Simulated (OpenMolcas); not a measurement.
# A workflow on doublet [AlH3]+

Wanted: a series of 9 runs (ROHF/3-21G, CASSCF(5,7)/3-21G, CASPT2(5,7)/3-21G, CASPT2[IPEA 0](5,7)/3-21G, SC-NEVPT2(5,7)/3-21G, PC-NEVPT2(5,7)/3-21G, MC-PDFT[tPBE](5,7)/3-21G, MRCI(5,7)/3-21G, and more) of doublet [AlH3]+. 

Program for the calculation: OpenMolcas 26.06.

### Step 1. The system as given

The species is [AlH3]+ (4 atoms), meant as a doublet with charge +1. As SMILES of the parent species, `[AlH3]`. The shape is that of a PBE0-D4/def2-TZVP optimisation. That shape belongs to the parent species and isn't relaxed for this state.

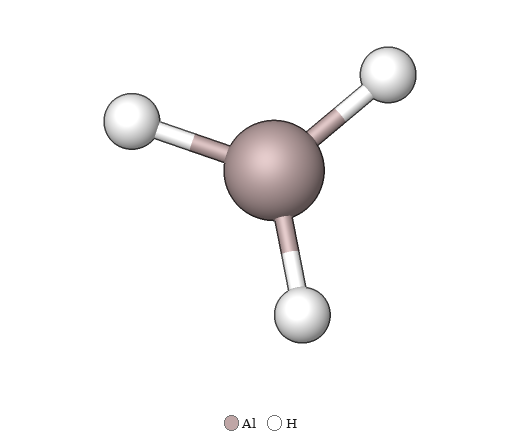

The structure, seen from a chosen angle (aluminium light grey, hydrogen white).

### Step 2. The energy at ROHF/3-21G (run 1)

Input file geom.xyz:

```xyz
4

Al     0.013700    -0.014800    -0.005100
H      0.633200     0.670900     1.283600
H     -1.340800    -0.832000     0.105100
H      0.749400     0.115700    -1.403900
```

Input file step1.input:

```
&GATEWAY
  BasLib=$CurrDir
  Coord=geom.xyz
  Basis=3-21G
  Group=NoSym

&SEWARD

&SCF
  UHF
  Charge=1
  Spin=2
  PrOrbitals=1 1

&RASSCF
  FileOrb=$Project.UnaOrb
  Spin=2
  Nactel=1 0 0
  Inactive=7
  Ras2=1
  OutOrbitals=Canonical
  OrbListing=Nothing
```

The basis set 3-21G is read from a file made from the Basis Set Exchange's data (not shown).

The run is started by

```bash
$ export MOLCAS_MEM=1860
$ pymolcas step1.input > step1.log
```

The program printed:

```text
--- Start Module: gateway ---
[...]
--- Stop Module: gateway /rc=_RC_ALL_IS_WELL_ ---
[...]
      Basis functions           19
[...]
--- Start Module: scf ---
[...]
       Convergence after  22 Iterations
[...]
::    Total SCF energy                               -241.8908867106
[...]
      Total spin, S                                     0.5141296210
[...]
--- Stop Module: scf /rc=_RC_ALL_IS_WELL_ ---
--- Start Module: rasscf ---
[...]
      Number of active orbitals                  1
[...]
      Spin quantum number                      0.5
[...]
      Active orbitals                            1
[...]
      Number of CSFs                             1
[...]
      Number of root(s) required                 1
[...]
      Convergence after 12 iterations
[...]
      printout of CI-coefficients larger than  0.05 for root  1
      energy=    -241.886971
      conf/sym  1     Coeff  Weight
             1  u   1.00000 1.00000
      Natural orbitals and occupation numbers for root  1
      sym 1:   1.000000
      ************************************************************************************************************************
      *                                                    Final results                                                     *
[...]
::    RASSCF root number  1 Total energy:   -241.88697102
[...]
      Total electronic charge=   15.000000
      Total            charge=    1.000000
[...]
      Dipole Moment (debye):
      Origin of the operator (angstrom)=    0.0137   -0.0148   -0.0051
                   X=  1.2625E+00               Y=  2.2556E-01               Z= -2.4027E+00           Total=  2.7236E+00
      Center of Charge (angstrom)
[...]
--- Stop Module: rasscf /rc=_RC_ALL_IS_WELL_ ---
[...]
```

Wall time 2.6 s (1 thread of Arm Neoverse V1, shared host); peak memory 0.37 GiB.

### Step 3. The energy at CASSCF(5,7)/3-21G (run 2)

geom.xyz is that of step 2.

Input file step2.inp:

```
&GATEWAY
 BasLib=$CurrDir
 Coord=geom.xyz
 Basis=3-21G
 Group=NoSym

&SEWARD

&RASSCF
 FileOrb=$CurrDir/step1.RasOrb
 Spin=2
 Nactel=5 0 0
 Inactive=5
 Ras2=7
 OrbListing=Nothing
```

The basis set 3-21G is read from a file made from the Basis Set Exchange's data (not shown).

The run is started by

```bash
$ export MOLCAS_MEM=1860
$ pymolcas step2.inp > step2.log
```

The program printed:

```text
--- Start Module: gateway ---
[...]
--- Stop Module: gateway /rc=_RC_ALL_IS_WELL_ ---
--- Start Module: seward ---
[...]
      Basis functions           19
--- Stop Module: seward /rc=_RC_ALL_IS_WELL_ ---
--- Start Module: rasscf ---
[...]
      Number of active orbitals                  7
[...]
      Spin quantum number                      0.5
[...]
      Active orbitals                            7
[...]
      Number of CSFs                           490
[...]
      Number of root(s) required                 1
[...]
      Convergence after 10 iterations
[...]
      printout of CI-coefficients larger than  0.05 for root  1
      energy=    -241.938736
      conf/sym  1111111     Coeff  Weight
             1  22u0000   0.96601 0.93317
            17  02u2000   0.05356 0.00287
            27  u2d0u00  -0.07399 0.00547
            29  u2d000u   0.07410 0.00549
            32  202000u   0.10094 0.01019
            34  ud200u0   0.05818 0.00338
[...]
      Natural orbitals and occupation numbers for root  1
      sym 1:   1.954870   1.930971   1.013064   0.006574   0.013429   0.027822   0.053269
      ************************************************************************************************************************
      *                                                    Final results                                                     *
[...]
::    RASSCF root number  1 Total energy:   -241.93873572
[...]
      Total electronic charge=   15.000000
      Total            charge=    1.000000
[...]
      Dipole Moment (debye):
      Origin of the operator (angstrom)=    0.0137   -0.0148   -0.0051
                   X=  7.3435E-01               Y=  1.3153E-01               Z= -1.3970E+00           Total=  1.5838E+00
      Center of Charge (angstrom)
[...]
--- Stop Module: rasscf /rc=_RC_ALL_IS_WELL_ ---
[...]
```

Run time: 1.9 s. Hardware: 1 thread of Arm Neoverse V1, shared host; peak memory 0.37 GiB.

### Step 4. A single-point energy at CASPT2(5,7)/3-21G (run 3)

geom.xyz is that of step 3.

Input file step3.input:

```
* AlH3 CASPT2
>>> EXPORT MOLCAS_PRINT=2

&GATEWAY
  BasLib=$CurrDir
  Coord=geom.xyz
  Basis=3-21G
  Group=NoSym

&SEWARD

&RASSCF
  FileOrb=$CurrDir/step2.RasOrb
  Spin=2
  Nactel=5 0 0
  Inactive=5
  Ras2=7
  OrbListing=Nothing

&CASPT2
  IPEA=0.25
  Imaginary=0.1
  Frozen=5
```

The basis set 3-21G is read from a file made from the Basis Set Exchange's data (not shown).

The run is started by

```bash
$ export MOLCAS_MEM=1860
$ pymolcas step3.input > step3.log
```

The program printed:

```text
--- Start Module: gateway ---
[...]
--- Stop Module: gateway /rc=_RC_ALL_IS_WELL_ ---
[...]
      Basis functions           19
[...]
--- Start Module: rasscf ---
[...]
      Number of active orbitals                  7
[...]
      Spin quantum number                      0.5
[...]
      Active orbitals                            7
[...]
      Number of CSFs                           490
[...]
      Number of root(s) required                 1
[...]
      Convergence after  5 iterations
[...]
      printout of CI-coefficients larger than  0.05 for root  1
      energy=    -241.938736
      conf/sym  1111111     Coeff  Weight
             1  22u0000  -0.96600 0.93315
            17  02u2000  -0.05356 0.00287
            27  u2d0u00   0.07400 0.00548
            29  u2d000u  -0.07410 0.00549
            32  202000u  -0.10096 0.01019
            34  ud200u0  -0.05819 0.00339
[...]
      Natural orbitals and occupation numbers for root  1
      sym 1:   1.954862   1.930949   1.013069   0.006575   0.013433   0.027830   0.053282
      ************************************************************************************************************************
      *                                                    Final results                                                     *
[...]
::    RASSCF root number  1 Total energy:   -241.93873572
[...]
      Total electronic charge=   15.000000
      Total            charge=    1.000000
[...]
      Dipole Moment (debye):
      Origin of the operator (angstrom)=    0.0137   -0.0148   -0.0051
                   X=  7.3434E-01               Y=  1.3159E-01               Z= -1.3968E+00           Total=  1.5835E+00
      Center of Charge (angstrom)
[...]
--- Stop Module: rasscf /rc=_RC_ALL_IS_WELL_ ---
--- Start Module: caspt2 ---
[...]
 ###    WARNING: User changed nr of frozen orbitals.                         ###
 ###############################################################################
[...]
      E2 (Variational):          -0.0061602491
      Total energy:            -241.9448959658
[...]
      Reference weight:           0.99667
[...]
::    CASPT2 Root  1     Total energy:   -241.94489597
[...]
--- Stop Module: caspt2 /rc=_RC_ALL_IS_WELL_ ---
[...]
```

Wall time 2 s (1 thread of Arm Neoverse V1, shared host); peak memory 0.37 GiB.

Runs 4 to 8 aren't shown in full; the table further down has their settings and results.

### Step 5. The energy at MRACPF(5,7)/3-21G (run 9)

geom.xyz is that of step 4.

Input file step9.input:

```
* AlH3 MR-ACPF
&GATEWAY
BASLIB = $CurrDir
COORD = geom.xyz
BASIS = 3-21G
GROUP = NoSym
&SEWARD
&RASSCF
FILEORB = $CurrDir/step2.RasOrb
SPIN = 2
NACTEL = 5 0 0
INACTIVE = 5
RAS2 = 7
ORBLISTING = Nothing
&MOTRA
LUMORB
FROZEN = 5
&GUGA
ELECTRONS = 5
SPIN = 2
INACTIVE = 0
ACTIVE = 7
CIALL = 1
&MRCI
ACPF
```

The basis set 3-21G is read from a file made from the Basis Set Exchange's data (not shown).

The run is started by

```bash
$ export MOLCAS_MEM=1860
$ pymolcas step9.input > step9.log
```

The program printed:

```text
--- Start Module: gateway ---
[...]
--- Stop Module: gateway /rc=_RC_ALL_IS_WELL_ ---
[...]
      Basis functions           19
[...]
      Number of active orbitals                  7
[...]
      Spin quantum number                      0.5
[...]
      Active orbitals                            7
[...]
      Number of CSFs                           490
[...]
      Number of root(s) required                 1
[...]
      Convergence after  5 iterations
[...]
      printout of CI-coefficients larger than  0.05 for root  1
      energy=    -241.938736
      conf/sym  1111111     Coeff  Weight
             1  22u0000  -0.96600 0.93315
            17  02u2000  -0.05356 0.00287
            27  u2d0u00   0.07400 0.00548
            29  u2d000u  -0.07410 0.00549
            32  202000u  -0.10096 0.01019
            34  ud200u0  -0.05819 0.00339
[...]
      Natural orbitals and occupation numbers for root  1
      sym 1:   1.954862   1.930949   1.013069   0.006575   0.013433   0.027830   0.053282
      ************************************************************************************************************************
      *                                                    Final results                                                     *
[...]
::    RASSCF root number  1 Total energy:   -241.93873572
[...]
      Dipole Moment (debye):
      Origin of the operator (angstrom)=    0.0137   -0.0148   -0.0051
                   X=  7.3434E-01               Y=  1.3159E-01               Z= -1.3968E+00           Total=  1.5835E+00
      Center of Charge (angstrom)
[...]
      *** WARNING: Default frozen orbitals is overwritten by user input.
      *** Default values:   2
[...]
--- Start Module: guga ---
[...]
--- Stop Module: guga /rc=_RC_ALL_IS_WELL_ ---
--- Start Module: mrci ---
[...]
       USE THE DEFAULT ACPF G-VALUE GFAC=  0.40000000000000002
[...]
    MR ACPF CALCULATION.
[...]
            REFERENCE CI ENERGY:  -241.93873572
[...]
        ACPF CORRELATION ENERGY:    -0.00797263
                    ACPF ENERGY:  -241.94670835
[...]
      Total electronic charge=   15.000000
      Total            charge=    1.000000
[...]
  ACPF State   1     Total energy:   -241.94670835
[...]
--- Stop Module: mrci /rc=_RC_ALL_IS_WELL_ ---
[...]
```

It took 2.5 s on 1 thread of Arm Neoverse V1, shared host; peak memory 0.37 GiB.

### Step 6. All runs side by side

| run | level | active rule | inactive | energy (Eh) | wall time |
| --- | --- | --- | --- | --- | --- |
| 1 | ROHF/3-21G | – | – | -241.886971 | 2.6 s |
| 2 | CASSCF(5,7)/3-21G | full valence | 5 | -241.938736 | 1.9 s |
| 3 | CASPT2(5,7)/3-21G | full valence | 5 | -241.944896 | 2 s |
| 4 | CASPT2[IPEA 0](5,7)/3-21G | full valence | 5 | -241.945135 | 2 s |
| 5 | SC-NEVPT2(5,7)/3-21G | full valence | 5 | -241.944324 | 2.2 s |
| 6 | PC-NEVPT2(5,7)/3-21G | full valence | 5 | -241.944418 | 2.2 s |
| 7 | MC-PDFT[tPBE](5,7)/3-21G | full valence | 5 | -242.266883 | 2.2 s |
| 8 | MRCI(5,7)/3-21G | full valence | 5 | -241.946681 | 2.5 s |
| 9 | MRACPF(5,7)/3-21G | full valence | 5 | -241.946708 | 2.5 s |

### Step 7. Outcome

| quantity | value |
| --- | --- |
| run 9, MRACPF(5,7)/3-21G: total energy | -241.94671 Eh |

What this shows: Below the ROHF energy at the same shape and in the same basis (3-21G): CASSCF(5,7) -51.8 mEh; CASPT2(5,7) -57.9 mEh; CASPT2[IPEA 0](5,7) -58.2 mEh; SC-NEVPT2(5,7) -57.4 mEh; PC-NEVPT2(5,7) -57.4 mEh; MRCI(5,7) -59.7 mEh. Active-space methods hold only the correlation inside their space unless a perturbation or CI step follows. All runs together took 20 s, the longest 2.6 s.
